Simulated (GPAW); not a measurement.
# Bands of SnCl₂ along high-symmetry lines

A single layer of SnCl₂ with a hexagonal cell, 3.4 Å from its lowest to its highest nuclei, a = 3.913 Å in the plane. The plot shows bands computed with LDA in GPAW (a plane-wave cutoff of 450 eV). Dots are the computed points. Zero is the top of the valence band.

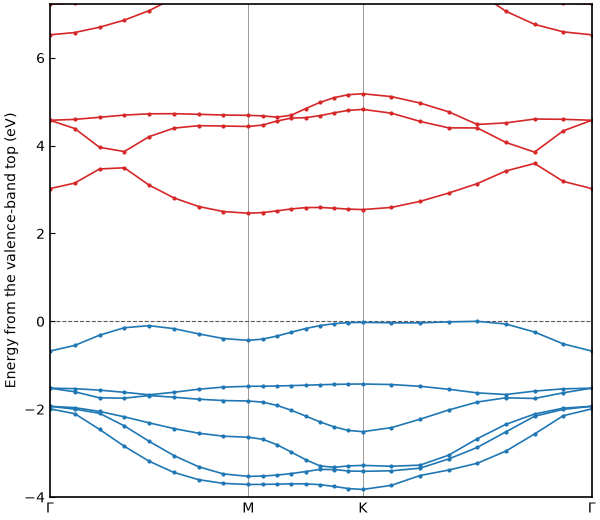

Along this path the valence-band top lies between K and Γ (about 50 % of the way from K) and the conduction-band bottom at M. The gap between them is 2.46 eV and indirect; the smallest vertical gap is 2.57 eV, at K. The uppermost valence band stands alone and spans 0.7 eV. A gap of 0.7 eV parts them from the next set. Gaps from LDA tend to fall short of measured ones, often by a third or more. Spin–orbit coupling is left out.

| point | highest filled (eV) | lowest empty (eV) | difference (eV) |
| --- | --- | --- | --- |
| Γ | −0.68 | 3.02 | 3.70 |
| M | −0.43 | 2.46 | 2.89 |
| K | −0.02 | 2.54 | 2.57 |

Wall times in the study that this comes from, which may hold more runs than are used here (GPAW, LDA, SnCl2, 3 atoms, cutoff 450 eV), all on 4 MPI ranks of Arm Neoverse V1, shared host:

| run | k-mesh | wall time |
| --- | --- | --- |
| SCF | 9×9×1 | 7.7 s |
| bands | – | 12 s |

Each time is that of one step. Some steps read the files of earlier runs, which need not all be listed here.
